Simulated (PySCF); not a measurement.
| atom | x (Å) | y (Å) | z (Å) |
| --- | --- | --- | --- |
| C | 1.1055 | -1.2920 | 0.3332 |
| C | 0.1458 | -0.2106 | 0.0399 |
| Si | -1.5343 | -0.5252 | -0.7511 |
| O | -2.3361 | 0.8594 | -0.9363 |
| C | 0.5130 | 1.1299 | 0.3710 |
| O | -0.1989 | 2.1171 | 0.1938 |
| O | 1.7450 | 1.2723 | 0.9158 |
| H | 1.3670 | -1.2906 | 1.3938 |
| H | 0.7040 | -2.2622 | 0.0574 |
| H | 2.0438 | -1.1209 | -0.1997 |
| H | -1.2952 | -1.1299 | -2.0642 |
| H | -2.2806 | -1.4113 | 0.1459 |
| H | -1.8817 | 1.6539 | -0.6231 |
| H | 1.9019 | 2.2097 | 1.1016 |

Geometry: GFN2-xTB.

All numbers below come from PySCF, UKS B3LYP, pcH-1 on C H O Si, non-relativistic, mean-field spin-orbit, GIAO.

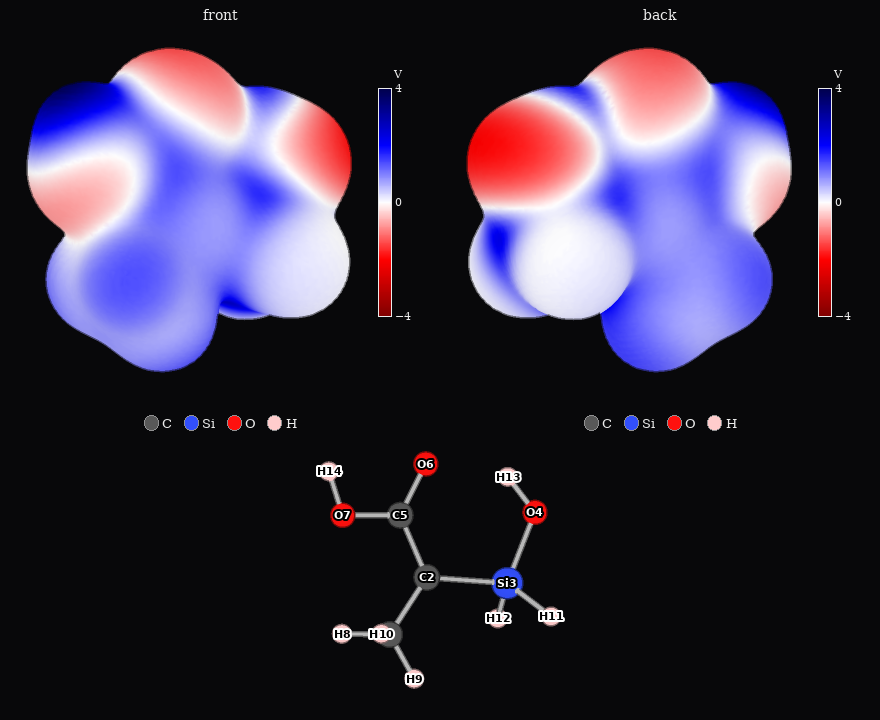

C3H7O3Si (SMILES C[C]([SiH2]O)C(=O)O) (doublet). The molecular electrostatic potential painted on the density surface at 0.004 e/bohr³, seen from the front and from behind; red is negative and blue positive. The bare structure is drawn below in the same view.

> Describe the electrostatic potential map.

The most negative region (about −2.0 V) lies over O4, the most positive (about +3.7 V) over H14. O4 is a likely acceptor of a hydrogen bond.

Time and hardware: the PySCF run behind this (14 atoms in its input) took 71 s of wall time on one thread of Arm Neoverse V1, with a peak memory of 1 GiB. The host was shared with other jobs.
